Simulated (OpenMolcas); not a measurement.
**Excited-state calculation, with input and output: C8H18 (part 1 of 3)**

System: C8H18, multiplicity 3.
Method: CASPT2/ANO-XS-VDZ (OpenMolcas 26.06).

The geometry is that of the parent species in another charge or spin state. The geometry comes from this level: PBE0-D4/def2-TZVP.

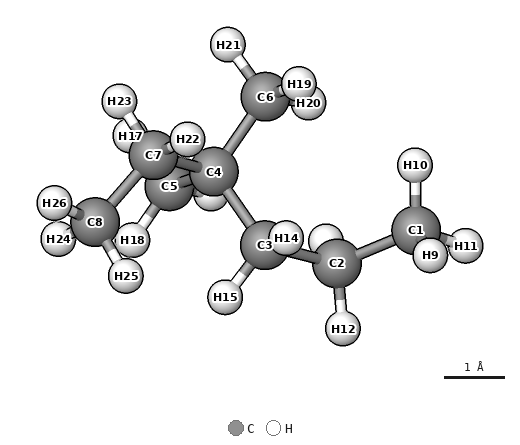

*The structure (ball-and-stick view, seen at a tilt; atoms are numbered from 1 in the order of the input).*

### Input file
```
&GATEWAY
Coord
26
angstrom
C        2.697600       1.276800      -0.066700
C        1.614200       0.786100      -1.015400
C        0.751300      -0.349000      -0.454500
C       -0.585800       0.044400       0.196200
C       -1.551300       0.575900      -0.861100
C       -0.390100       1.118800       1.262600
C       -1.193600      -1.184700       0.893600
C       -1.477500      -2.398300       0.023600
H        3.382500       0.463700       0.190200
H        2.281800       1.660500       0.866700
H        3.289400       2.076300      -0.519800
H        2.095800       0.442700      -1.936000
H        0.981000       1.626800      -1.317000
H        1.343300      -0.910500       0.279800
H        0.528600      -1.054200      -1.260400
H       -1.175700       1.494600      -1.318000
H       -2.523200       0.806900      -0.415200
H       -1.711400      -0.147700      -1.663600
H        0.301200       0.784100       2.041100
H       -0.000100       2.046200       0.837100
H       -1.344200       1.354300       1.743200
H       -0.518200      -1.478900       1.706000
H       -2.125500      -0.868400       1.377400
H       -2.172000      -2.166500      -0.787200
H       -0.567800      -2.805900      -0.422200
H       -1.930300      -3.194100       0.619700
Basis=ANO-XS-VDZ
Group=NoSym
RICD
&SEWARD
&RASSCF
FileOrb=$CurrDir/step2.RasOrb
Spin=3
Nactel=8 0 0
Inactive=29
Ras2=7
OrbListing=Nothing
OrbAppear=Compact
&CASPT2
Imaginary=0.05
&RASSI
NrOfJobIphs=1 all
IphNames
JOBMIX
EJob
```

Launched with:
```bash
export MOLCAS_MEM=1860
pymolcas step6.inp > step6.log
```

### The program's output
```
--- Start Module: gateway ---

                                              &GATEWAY

                       available to each process: 1.9 GB of memory, 1 thread

++    Symmetry information:
      ---------------------

                    Character Table for C1

                             E
                    a        1  x, y, xy, Rz, z, xz, Ry, yz, Rx, I
--

++    Basis set information:
      ----------------------

      Basis set label: C.ANO-XS...3S2P.

      Electronic valence basis set:
      ------------------
      Associated Effective Charge   6.000000 au
      Associated Actual Charge      6.000000 au
      Nuclear Model: Finite nucleus - Gaussian distribution
        Gaussian exponent, Xi/bohr**(-2):  6.80775E+08

      Shell  nPrim  nBasis  Cartesian Spherical Contaminant
         s       8       3        X
         p       4       2        X

      Basis set label: H.ANO-XS...2S.

      Electronic valence basis set:
      ------------------
      Associated Effective Charge   1.000000 au
      Associated Actual Charge      1.000000 au
      Nuclear Model: Finite nucleus - Gaussian distribution
        Gaussian exponent, Xi/bohr**(-2):  2.12482E+09

      Shell  nPrim  nBasis  Cartesian Spherical Contaminant
         s       4       2        X
--

++    Molecular structure info:
      -------------------------

                    ************************************************
                    **** Cartesian Coordinates / bohr, angstrom ****
                    ************************************************

     Center  Label                x              y              z                     x              y              z
        1      C1               5.097725       2.412802      -0.126045              2.697600       1.276800      -0.066700
        2      C2               3.050396       1.485514      -1.918828              1.614200       0.786100      -1.015400
        3      C3               1.419751      -0.659514      -0.858881              0.751300      -0.349000      -0.454500
        4      C4              -1.107002       0.083904       0.370764             -0.585800       0.044400       0.196200
        5      C5              -2.931532       1.088293      -1.627243             -1.551300       0.575900      -0.861100
        6      C6              -0.737182       2.114226       2.385968             -0.390100       1.118800       1.262600
        7      C7              -2.255577      -2.238759       1.688659             -1.193600      -1.184700       0.893600
        8      C8              -2.792070      -4.532130       0.044598             -1.477500      -2.398300       0.023600
        9      H9               6.391999       0.876266       0.359426              3.382500       0.463700       0.190200
       10      H10              4.311977       3.137890       1.637826              2.281800       1.660500       0.866700
       11      H11              6.216065       3.923638      -0.982280              3.289400       2.076300      -0.519800
       12      H12              3.960488       0.836582      -3.658510              2.095800       0.442700      -1.936000
       13      H13              1.853821       3.074206      -2.488769              0.981000       1.626800      -1.317000
       14      H14              2.538469      -1.720596       0.528745              1.343300      -0.910500       0.279800
       15      H15              0.998909      -1.992149      -2.381811              0.528600      -1.054200      -1.260400
       16      H16             -2.221751       2.824385      -2.490659             -1.175700       1.494600      -1.318000
       17      H17             -4.768157       1.524820      -0.784614             -2.523200       0.806900      -0.415200
       18      H18             -3.234077      -0.279113      -3.143748             -1.711400      -0.147700      -1.663600
       19      H19              0.569186       1.481734       3.857120              0.301200       0.784100       2.041100
       20      H20             -0.000189       3.866758       1.581890             -0.000100       2.046200       0.837100
       21      H21             -2.540170       2.559256       3.294171             -1.344200       1.354300       1.743200
       22      H22             -0.979256      -2.794716       3.223873             -0.518200      -1.478900       1.706000
       23      H23             -4.016613      -1.641038       2.602909             -2.125500      -0.868400       1.377400
       24      H24             -4.104485      -4.094092      -1.487592             -2.172000      -2.166500      -0.787200
       25      H25             -1.072986      -5.302383      -0.797842             -0.567800      -2.805900      -0.422200
       26      H26             -3.647738      -6.035974       1.171063             -1.930300      -3.194100       0.619700

                    *************************************************
                    **** InterNuclear Distances / bohr, angstrom ****
                    *************************************************

     Atom centers         bohr        angstrom
   10 H10       1 C1      2.062618        1.091490
   25 H25       8 C8      2.063551        1.091984
   18 H18       5 C5      2.064236        1.092347
   20 H20       6 C6
   24 H24       8 C8      2.064441        1.092455
   26 H26       8 C8      2.064616        1.092548
   16 H16       5 C5      2.064773        1.092631
   11 H11       1 C1      2.065538        1.093036
   19 H19       6 C6      2.066623        1.093610
    9 H9        1 C1      2.066826        1.093717
   15 H15       3 C3      2.066964        1.093790
   21 H21       6 C6      2.067280        1.093958
   17 H17       5 C5      2.067310        1.093973
   12 H12       2 C2      2.067818        1.094242
   13 H13       2 C2      2.068954        1.094843
   23 H23       7 C7      2.072286        1.096606
   22 H22       7 C7      2.072430        1.096683
   14 H14       3 C3      2.074350        1.097699
    8 C8        7 C7      2.872337        1.519975
    2 C2        1 C1      2.874977        1.521372
    6 C6        4 C4      2.884444        1.526382
    5 C5        4 C4      2.886130        1.527274
    3 C3        2 C2      2.895451        1.532207
    4 C4        3 C3      2.906747        1.538184
    7 C7        4 C4      2.907032        1.538335
   13 H13      12 H12     3.288358        1.740124
   15 H15      14 H14     3.303835        1.748314
   23 H23      22 H22     3.307885        1.750458
   26 H26      25 H25     3.323265        1.758596
   26 H26      24 H24     3.323850        1.758905
   10 H10       9 H9      3.328023        1.761114
   18 H18      16 H16     3.329118        1.761693
   17 H17      16 H16     3.329210        1.761742
   21 H21      20 H20     3.330611        1.762483
   11 H11      10 H10     3.332852        1.763669
   11 H11       9 H9      3.334307        1.764439
   25 H25      24 H24     3.335522        1.765082
   21 H21      19 H19     3.338571        1.766696
   18 H18      17 H17     3.342617        1.768837
   20 H20      19 H19     3.345026        1.770111
   12 H12       1 C1      4.031884        2.133581
   15 H15       4 C4      4.039991        2.137871
   23 H23       8 C8      4.050046        2.143192
   22 H22       8 C8      4.051258        2.143834
   23 H23       4 C4      4.052620        2.144554
   22 H22       4 C4      4.054997        2.145812
   15 H15       2 C2      4.064122        2.150641
   12 H12       3 C3      4.065903        2.151583
   14 H14       2 C2      4.065934        2.151600
   13 H13       1 C1      4.067288        2.152316
   14 H14       4 C4      4.070704        2.154124
   26 H26       7 C7      4.077360        2.157646
   16 H16      13 H13     4.083222        2.160748
   21 H21       4 C4      4.089944        2.164305
    9 H9        2 C2      4.089979        2.164324
   13 H13       3 C3      4.097026        2.168053
   17 H17       4 C4      4.100634        2.169962
   11 H11       2 C2      4.104027        2.171757
   19 H19       4 C4      4.113175        2.176599
   16 H16       4 C4      4.115901        2.178041
   24 H24       7 C7      4.116952        2.178597
   25 H25       7 C7      4.119102        2.179735
   10 H10       2 C2      4.119675        2.180038
   20 H20       4 C4      4.123329        2.181972
   18 H18       4 C4      4.124079        2.182369
   25 H25      15 H15     4.214185        2.230050
   24 H24      18 H18     4.249062        2.248507
   15 H15      12 H12     4.289828        2.270079
   20 H20      10 H10     4.373689        2.314456
   23 H23      21 H21     4.505574        2.384247
   20 H20      13 H13     4.542660        2.403872
   22 H22      14 H14     4.559807        2.412946
   22 H22      19 H19     4.592026        2.429995
   18 H18      15 H15     4.629602        2.449880
   26 H26      23 H23     4.636994        2.453792
   14 H14       9 H9      4.649952        2.460648
   19 H19      10 H10     4.655815        2.463751
    7 C7        6 C6      4.662642        2.467364
   12 H12      11 H11     4.666878        2.469606
   26 H26      22 H22     4.673391        2.473052
    6 C6        5 C5      4.687598        2.480570
   13 H13      11 H11     4.692570        2.483201
   12 H12       9 H9      4.696555        2.485310
   23 H23      17 H17     4.697104        2.485601
   25 H25      22 H22     4.740398        2.508510
    7 C7        3 C3      4.742574        2.509662
    7 C7        5 C5      4.745671        2.511301
    5 C5        3 C3      4.751724        2.514504
   20 H20      16 H16     4.754738        2.516099
   21 H21      17 H17     4.761352        2.519599
   24 H24      23 H23     4.770471        2.524424
    6 C6        3 C3      4.782786        2.530941
   13 H13      10 H10     4.803683        2.542000
    3 C3        1 C1      4.848058        2.565482
   14 H14       1 C1      4.905458        2.595857
    8 C8        4 C4      4.924796        2.606090
    4 C4        2 C2      4.948808        2.618796
   14 H14       7 C7      4.959513        2.624461
   22 H22       6 C6      4.985819        2.638382
   23 H23       6 C6      4.990364        2.640787
   19 H19      14 H14     5.021063        2.657032
   15 H15       5 C5      5.050432        2.672574
   21 H21       7 C7      5.067505        2.681608
   13 H13       4 C4      5.087761        2.692327
   14 H14      12 H12     5.108268        2.703179
   15 H15      13 H13     5.139093        2.719491
   16 H16       6 C6      5.146821        2.723580
   23 H23       5 C5      5.149838        2.725177
   19 H19       7 C7      5.150104        2.725318
   21 H21       5 C5      5.151428        2.726018
   17 H17       7 C7      5.157001        2.728968
   20 H20       5 C5      5.158602        2.729814
   17 H17       6 C6      5.162243        2.731741
   15 H15       8 C8      5.168219        2.734904
   22 H22       3 C3      5.194535        2.748830
   18 H18       3 C3      5.198408        2.750879
   10 H10       6 C6      5.205921        2.754855
   15 H15       7 C7      5.217396        2.760927
   20 H20       2 C2      5.218373        2.761444
   19 H19       3 C3      5.248721        2.777503
   13 H13       5 C5      5.252208        2.779349
   25 H25      14 H14     5.256581        2.781663
   25 H25       3 C3      5.270075        2.788804
   14 H14      10 H10     5.289638        2.799156
   16 H16       3 C3      5.297244        2.803181
   18 H18       7 C7      5.305642        2.807625
   24 H24       5 C5      5.315302        2.812737
   18 H18       8 C8      5.333768        2.822508
   20 H20       3 C3      5.334860        2.823086
    9 H9        3 C3      5.344730        2.828309
   14 H14       6 C6      5.374479        2.844052
   10 H10       3 C3      5.386910        2.850630
   24 H24       4 C4      5.467545        2.893300
   16 H16       2 C2      5.469470        2.894319
   25 H25       4 C4      5.511704        2.916668
   20 H20       1 C1      5.569538        2.947273
   22 H22      21 H21     5.577312        2.951386
   24 H24      15 H15     5.591281        2.958778
   13 H13       6 C6      5.603385        2.965184
--

            Nuclear Potential Energy            420.24092372 au

--- Stop Module: gateway /rc=_RC_ALL_IS_WELL_ ---

--- Start Module: seward ---

                                              &SEWARD

                       available to each process: 1.9 GB of memory, 1 thread

               SEWARD will generate:
                  Multipole Moment integrals up to order  2
                  Kinetic Energy integrals
                  Nuclear Attraction integrals (finite nuclei - Gaussian type)
                  One-Electron Hamiltonian integrals
                  Velocity integrals
                  Orbital angular momentum around ( -0.0246  -0.0237  -0.0039 )
                  Velocity quadrupole around ( -0.0246  -0.0237  -0.0039 )
                  RI decomposed two-electron repulsion integrals stored Cholesky style
                   - acCD auxiliary basis
                   - CD Threshold:   1.00E-04

                   Integrals are discarded if absolute value <: 1.00E-14
                   Integral cutoff threshold is set to       <: 1.00E-16

            Nuclear Potential Energy            420.24092372 au

      Basis set specifications :
      Symmetry species         a
      Basis functions          108

--- Stop Module: seward /rc=_RC_ALL_IS_WELL_ ---

--- Start Module: rasscf ---

                                              &RASSCF

                       available to each process: 1.9 GB of memory, 1 thread

      Header of the ONEINT file:
      --------------------------

      OrdInt status: non-squared

      Cartesian coordinates in angstrom:
      -----------------------------------------------------
      No.  Label        X            Y            Z
      -----------------------------------------------------
       1   C1         2.69760000   1.27680000  -0.06670000
       2   C2         1.61420000   0.78610000  -1.01540000
       3   C3         0.75130000  -0.34900000  -0.45450000
       4   C4        -0.58580000   0.04440000   0.19620000
       5   C5        -1.55130000   0.57590000  -0.86110000
       6   C6        -0.39010000   1.11880000   1.26260000
       7   C7        -1.19360000  -1.18470000   0.89360000
       8   C8        -1.47750000  -2.39830000   0.02360000
       9   H9         3.38250000   0.46370000   0.19020000
      10   H10        2.28180000   1.66050000   0.86670000
      11   H11        3.28940000   2.07630000  -0.51980000
      12   H12        2.09580000   0.44270000  -1.93600000
      13   H13        0.98100000   1.62680000  -1.31700000
      14   H14        1.34330000  -0.91050000   0.27980000
      15   H15        0.52860000  -1.05420000  -1.26040000
      16   H16       -1.17570000   1.49460000  -1.31800000
      17   H17       -2.52320000   0.80690000  -0.41520000
      18   H18       -1.71140000  -0.14770000  -1.66360000
      19   H19        0.30120000   0.78410000   2.04110000
      20   H20       -0.00010000   2.04620000   0.83710000
      21   H21       -1.34420000   1.35430000   1.74320000
      22   H22       -0.51820000  -1.47890000   1.70600000
      23   H23       -2.12550000  -0.86840000   1.37740000
      24   H24       -2.17200000  -2.16650000  -0.78720000
      25   H25       -0.56780000  -2.80590000  -0.42220000
      26   H26       -1.93030000  -3.19410000   0.61970000
      -----------------------------------------------------
      Nuclear repulsion energy =  420.24092372

++    Wave function specifications:
      -----------------------------

      Number of closed shell electrons          58
      Number of electrons in active shells       8
      Max number of holes in RAS1 space          0
      Max nr of electrons in RAS3 space          0
      Number of inactive orbitals               29
      Number of active orbitals                  7
      Number of secondary orbitals              72
      Spin quantum number                      1.0
      State symmetry                             1
--

++    Orbital specifications:
      -----------------------
```

Cost: the OpenMolcas run behind this (26 atoms in its input) took 33 s of wall time on one thread of Arm Neoverse V2. The host was shared, so the time is rough.
